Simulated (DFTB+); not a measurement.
## C2H3FOSi: geometry relaxation (part 1 of 3)

C2H3FOSi, SMILES FC1=C[SiH2]O1, computed with GFN1-xTB, R-SCC, dispersion built in (DFTB+ 25.1).

The geometry comes from this level: GFN2-xTB.

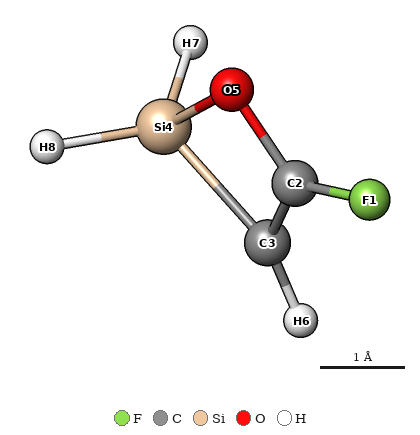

Fig. 1: The structure as given in the input (ball-and-stick view, seen at an oblique angle; atoms are numbered from 1 in the order of the input).

Input (dftb_in.hsd):
```
Geometry = xyzFormat {
  <<< "geo.xyz"
}
Driver = GeometryOptimisation {
  Optimiser = Rational {}
  MaxSteps = 200
  Convergence = {
    GradElem = 0.0001
  }
  AppendGeometries = Yes
}
Hamiltonian = xTB {
  Method = "GFN1-xTB"
  Charge = 0
  SCCTolerance = 1e-08
}
Analysis = {
  PrintForces = Yes
}
Options = {
  WriteResultsTag = Yes
}
InputVersion = 25.1
```

File geo.xyz:
```
8

F     -0.457930     1.576200     1.767940
C     -0.201460     0.709020     0.802560
C      0.728310    -0.235750     0.665050
Si    -0.106930    -0.548970    -0.991480
O     -1.005860     0.741440    -0.279590
H      1.514420    -0.524560     1.329120
H      0.526330    -0.029820    -2.187550
H     -0.996900    -1.687570    -1.106050
```

Run on 1 thread of Intel Xeon (Sapphire Rapids), 64 GiB of memory available, shared host.

Command:
```bash
dftb+ > output.log
```

Log:
```
|  DFTB+ development version (commit: a23bfb2)

Reading input file 'dftb_in.hsd'
Parser version: 14

--------------------------------------------------------------------------------

Processed input in HSD format written to 'dftb_pin.hsd'

Starting initialization...
--------------------------------------------------------------------------------
OpenMP threads:              1
Chosen random seed:          572312217
Current stacksize:           unlimited
Mode:                        Geometry optimisation relaxation
Self consistent charges:     Yes
SCC-tolerance:                 0.100000E-07
Max. scc iterations:                    100
Shell resolved Hubbard:      Yes
Spin polarisation:           No
Nr. of up electrons:            14.000000
Nr. of down electrons:          14.000000
Periodic boundaries:         No
Electronic solver:           Relatively robust
Mixer:                       Broyden mixer
Mixing parameter:                  0.200000
Nr. of chrg. vec. in memory:            100
Max. SCC-cycles:                        100
Max. nr. of geometry steps:             200
tblite library version:      0.3.0
-> parametrization:          GFN1-xTB
-> repulsion:                Yes
-> dispersion:               Yes
-> halogen bonding:          Yes
-> electrostatics:           Yes
   -> isotropic:             Yes
   -> anisotropic:           No
   -> third-order:           Yes
Electronic temperature:              0.950045E-03 H      0.258520E-01 eV
Initial charges:             Set automatically (system chrg:   0.000E+00)
Included shells:             F:  s, p
                             C:  s, p
                            Si:  s, p, d
                             O:  s, p
                             H:  s, s2
Extra options:
                             Mulliken analysis
                             Force calculation
Force type                   original

--------------------------------------------------------------------------------

***  Geometry step: 0

 iSCC Total electronic   Diff electronic      SCC error
    1   -0.17444125E+02    0.00000000E+00    0.14551415E+01
    2   -0.17605595E+02   -0.17444125E+02    0.10304965E+01
    3   -0.17638375E+02   -0.16146997E+00    0.70365208E+00
    4   -0.17629173E+02   -0.32780379E-01    0.50033347E+00
    5   -0.17682287E+02    0.92027515E-02    0.72344936E-01
    6   -0.17683800E+02   -0.53114527E-01    0.36630885E-01
    7   -0.17683937E+02   -0.15130111E-02    0.20228394E-01
    8   -0.17684018E+02   -0.13654370E-03    0.76922479E-02
    9   -0.17684035E+02   -0.81285657E-04    0.45142310E-02
   10   -0.17684041E+02   -0.16645379E-04    0.73264544E-03
   11   -0.17684041E+02   -0.63997424E-05    0.30360997E-03
   12   -0.17684041E+02   -0.20789475E-06    0.21177823E-03
   13   -0.17684041E+02    0.45374904E-09    0.15535184E-03
   14   -0.17684041E+02   -0.47475339E-08    0.25589032E-04
   15   -0.17684041E+02   -0.71290707E-08    0.13697199E-05
   16   -0.17684041E+02   -0.18740920E-09    0.36576082E-07
   17   -0.17684041E+02   -0.52580162E-12    0.19647189E-07
   18   -0.17684041E+02   -0.35527137E-14    0.90371932E-10

Total Energy:                      -17.5548348678 H         -477.6914 eV
Extrapolated to 0K:                -17.5548348678 H         -477.6914 eV
Total Mermin free energy:          -17.5548348678 H         -477.6914 eV
Force related energy:              -17.5548348678 H         -477.6914 eV

total energy  -1.7554835E+01 H       energy change -1.7554835E+01 H
gradient norm  4.1404628E-02 H/a0    max. gradient  1.8201786E-02 H/a0
step length    0.0000000E+00 a0      max. step      0.0000000E+00 a0

--------------------------------------------------------------------------------

***  Geometry step: 1

 iSCC Total electronic   Diff electronic      SCC error
    1   -0.17681369E+02    0.00000000E+00    0.12918172E-01
    2   -0.17681413E+02    0.26719590E-02    0.68946696E-02
    3   -0.17681426E+02   -0.43137989E-04    0.33041500E-02
    4   -0.17681426E+02   -0.13239384E-04    0.13179196E-02
    5   -0.17681426E+02   -0.41025881E-06    0.56333173E-03
    6   -0.17681426E+02   -0.43098584E-07    0.91645327E-04
    7   -0.17681426E+02   -0.44030827E-07    0.29609758E-04
    8   -0.17681426E+02   -0.23733051E-08    0.14487621E-04
    9   -0.17681426E+02   -0.16307666E-09    0.43915646E-05
   10   -0.17681426E+02   -0.63771211E-11    0.10289106E-06
   11   -0.17681426E+02   -0.13287149E-11    0.75123512E-07
   12   -0.17681426E+02    0.00000000E+00    0.29602816E-08

Total Energy:                      -17.5560538501 H         -477.7245 eV
Extrapolated to 0K:                -17.5560538501 H         -477.7245 eV
Total Mermin free energy:          -17.5560538501 H         -477.7245 eV
Force related energy:              -17.5560538501 H         -477.7245 eV

total energy  -1.7556054E+01 H       energy change -1.2189823E-03 H
gradient norm  2.5440577E-02 H/a0    max. gradient  1.0154754E-02 H/a0
step length    4.1333889E-02 a0      max. step      1.8170688E-02 a0

--------------------------------------------------------------------------------

***  Geometry step: 2

 iSCC Total electronic   Diff electronic      SCC error
    1   -0.17680484E+02    0.00000000E+00    0.21593153E-01
    2   -0.17680528E+02    0.94243281E-03    0.11055926E-01
    3   -0.17680537E+02   -0.44135428E-04    0.50554387E-02
    4   -0.17680537E+02   -0.88705012E-05    0.79000531E-03
    5   -0.17680537E+02   -0.31185829E-06    0.34830411E-03
    6   -0.17680537E+02   -0.19874360E-06    0.59969957E-04
    7   -0.17680537E+02   -0.20853179E-07    0.23506896E-04
    8   -0.17680537E+02   -0.16477628E-08    0.91865342E-05
    9   -0.17680537E+02   -0.23715430E-09    0.30481435E-05
   10   -0.17680537E+02   -0.16100898E-10    0.24137025E-06
   11   -0.17680537E+02   -0.95567998E-12    0.14097588E-06
   12   -0.17680537E+02   -0.35527137E-14    0.43237181E-08

Total Energy:                      -17.5570973851 H         -477.7529 eV
Extrapolated to 0K:                -17.5570973851 H         -477.7529 eV
Total Mermin free energy:          -17.5570973851 H         -477.7529 eV
Force related energy:              -17.5570973851 H         -477.7529 eV

total energy  -1.7557097E+01 H       energy change -1.0435350E-03 H
gradient norm  1.8565316E-02 H/a0    max. gradient  9.3401227E-03 H/a0
step length    6.4009594E-02 a0      max. step      2.7417373E-02 a0

--------------------------------------------------------------------------------

***  Geometry step: 3

 iSCC Total electronic   Diff electronic      SCC error
    1   -0.17680969E+02    0.00000000E+00    0.12471239E-01
    2   -0.17680979E+02   -0.43187682E-03    0.80771103E-02
    3   -0.17680981E+02   -0.96373582E-05    0.32238488E-02
    4   -0.17680981E+02   -0.16211246E-05    0.59654755E-03
    5   -0.17680981E+02   -0.26542450E-06    0.24228485E-03
    6   -0.17680981E+02   -0.38424066E-07    0.73519328E-04
    7   -0.17680981E+02   -0.94464241E-08    0.26341055E-04
    8   -0.17680981E+02   -0.63417716E-09    0.60102216E-05
    9   -0.17680981E+02   -0.68194339E-10    0.19310599E-05
   10   -0.17680981E+02   -0.15404567E-10    0.53297235E-06
   11   -0.17680981E+02   -0.90949470E-12    0.27324063E-07
   12   -0.17680981E+02   -0.10658141E-13    0.21359700E-08

Total Energy:                      -17.5576231370 H         -477.7672 eV
Extrapolated to 0K:                -17.5576231370 H         -477.7672 eV
Total Mermin free energy:          -17.5576231370 H         -477.7672 eV
Force related energy:              -17.5576231370 H         -477.7672 eV

total energy  -1.7557623E+01 H       energy change -5.2575185E-04 H
gradient norm  1.6134459E-02 H/a0    max. gradient  7.1190496E-03 H/a0
step length    5.2686537E-02 a0      max. step      2.2816526E-02 a0

--------------------------------------------------------------------------------

***  Geometry step: 4

 iSCC Total electronic   Diff electronic      SCC error
    1   -0.17682685E+02    0.00000000E+00    0.88748823E-02
    2   -0.17682696E+02   -0.17044268E-02    0.59132040E-02
    3   -0.17682698E+02   -0.10574998E-04    0.30021886E-02
    4   -0.17682698E+02   -0.21592946E-05    0.10518003E-02
    5   -0.17682698E+02    0.14632946E-07    0.19423947E-03
    6   -0.17682698E+02   -0.11927751E-06    0.87279728E-04
    7   -0.17682698E+02   -0.72932878E-08    0.33576287E-04
    8   -0.17682698E+02   -0.26341596E-09    0.47376171E-05
    9   -0.17682698E+02   -0.90608410E-10    0.21723242E-05
   10   -0.17682698E+02   -0.24726887E-11    0.92026367E-07
   11   -0.17682698E+02   -0.15987212E-12    0.21691661E-07
   12   -0.17682698E+02   -0.10658141E-13    0.61848493E-09

Total Energy:                      -17.5579806675 H         -477.7770 eV
Extrapolated to 0K:                -17.5579806675 H         -477.7770 eV
Total Mermin free energy:          -17.5579806675 H         -477.7770 eV
Force related energy:              -17.5579806675 H         -477.7770 eV

total energy  -1.7557981E+01 H       energy change -3.5753053E-04 H
gradient norm  1.0411687E-02 H/a0    max. gradient  5.0537694E-03 H/a0
step length    5.3016428E-02 a0      max. step      2.1654064E-02 a0

--------------------------------------------------------------------------------

***  Geometry step: 5

 iSCC Total electronic   Diff electronic      SCC error
    1   -0.17684351E+02    0.00000000E+00    0.81432170E-02
    2   -0.17684358E+02   -0.16529299E-02    0.32868117E-02
    3   -0.17684359E+02   -0.72407686E-05    0.88486501E-03
    4   -0.17684360E+02   -0.12017188E-05    0.45926951E-03
    5   -0.17684360E+02   -0.25944409E-07    0.10365180E-03
    6   -0.17684360E+02   -0.11689902E-07    0.26055012E-04
    7   -0.17684360E+02   -0.39934527E-08    0.10462998E-04
    8   -0.17684360E+02   -0.23184299E-09    0.61074302E-05
    9   -0.17684360E+02   -0.96065378E-11    0.16394053E-05
   10   -0.17684360E+02   -0.19042545E-11    0.12963254E-06
   11   -0.17684360E+02   -0.21671553E-12    0.32090037E-08

Total Energy:                      -17.5580981071 H         -477.7802 eV
Extrapolated to 0K:                -17.5580981071 H         -477.7802 eV
Total Mermin free energy:          -17.5580981071 H         -477.7802 eV
Force related energy:              -17.5580981071 H         -477.7802 eV

total energy  -1.7558098E+01 H       energy change -1.1743960E-04 H
gradient norm  5.4057857E-03 H/a0    max. gradient  2.1906204E-03 H/a0
step length    2.4629858E-02 a0      max. step      9.7234645E-03 a0

--------------------------------------------------------------------------------

***  Geometry step: 6

 iSCC Total electronic   Diff electronic      SCC error
    1   -0.17685354E+02    0.00000000E+00    0.53015264E-02
    2   -0.17685356E+02   -0.99410843E-03    0.22110885E-02
    3   -0.17685357E+02   -0.25266534E-05    0.61547115E-03
    4   -0.17685357E+02   -0.40567522E-06    0.18650486E-03
    5   -0.17685357E+02   -0.69189561E-08    0.69494635E-04
    6   -0.17685357E+02   -0.39843577E-08    0.16867377E-04
    7   -0.17685357E+02   -0.96869357E-09    0.44632276E-05
    8   -0.17685357E+02   -0.64808603E-10    0.24475567E-05
    9   -0.17685357E+02   -0.66080474E-12    0.27513089E-06
   10   -0.17685357E+02   -0.54356519E-12    0.72998619E-07
   11   -0.17685357E+02   -0.24868996E-13    0.99536168E-09

Total Energy:                      -17.5581351426 H         -477.7812 eV
Extrapolated to 0K:                -17.5581351426 H         -477.7812 eV
Total Mermin free energy:          -17.5581351426 H         -477.7812 eV
Force related energy:              -17.5581351426 H         -477.7812 eV

total energy  -1.7558135E+01 H       energy change -3.7035545E-05 H
gradient norm  3.8305299E-03 H/a0    max. gradient  1.7848042E-03 H/a0
step length    1.1242951E-02 a0      max. step      4.9168510E-03 a0

--------------------------------------------------------------------------------

***  Geometry step: 7

 iSCC Total electronic   Diff electronic      SCC error
    1   -0.17685922E+02    0.00000000E+00    0.23499672E-02
    2   -0.17685923E+02   -0.56581620E-03    0.94878525E-03
    3   -0.17685923E+02   -0.62792619E-06    0.34579245E-03
    4   -0.17685923E+02   -0.11473528E-06    0.11356596E-03
    5   -0.17685923E+02   -0.33407623E-08    0.42855363E-04
    6   -0.17685923E+02   -0.10641976E-08    0.13033888E-04
    7   -0.17685923E+02   -0.22941293E-09    0.27344022E-05
    8   -0.17685923E+02   -0.17919888E-10    0.87611342E-06
    9   -0.17685923E+02   -0.10871304E-11    0.22744408E-06
   10   -0.17685923E+02   -0.17408297E-12    0.91658190E-07
   11   -0.17685923E+02   -0.35527137E-13    0.47793158E-09

Total Energy:                      -17.5581575428 H         -477.7818 eV
Extrapolated to 0K:                -17.5581575428 H         -477.7818 eV
Total Mermin free energy:          -17.5581575428 H         -477.7818 eV
Force related energy:              -17.5581575428 H         -477.7818 eV

total energy  -1.7558158E+01 H       energy change -2.2400190E-05 H
gradient norm  3.8079893E-03 H/a0    max. gradient  1.6604042E-03 H/a0
step length    9.2694601E-03 a0      max. step      3.9922582E-03 a0

--------------------------------------------------------------------------------

***  Geometry step: 8
```

Time and hardware: the DFTB+ run behind this (8 atoms in its input) needed 0.46 s of wall time on one thread of Intel Xeon Platinum 8488C (Sapphire Rapids). The machine was shared with other jobs.
